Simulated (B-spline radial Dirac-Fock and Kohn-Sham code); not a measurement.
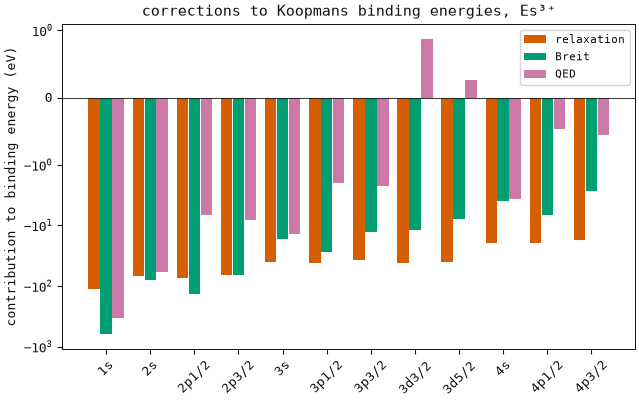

Bars give the relaxation, Breit and QED contributions (eV) to the binding energies of the deepest subshells, counted from the Koopmans value, on an axis that is logarithmic beyond ±1 eV. Species: einsteinium in charge state +3 (Es³⁺), configuration [Rn] 5f10. Level of theory: Dirac–Fock ΔSCF (average of configuration, Fermi nucleus, Breit and QED terms, no correlation); calculated with a B-spline radial code. Open shells are averaged over j.

**How does the QED term of 2p1/2 compare with that of 1s?**

−6.8 eV against −334 eV; the QED terms are weighted to the region near the nucleus, where s electrons have the most density.
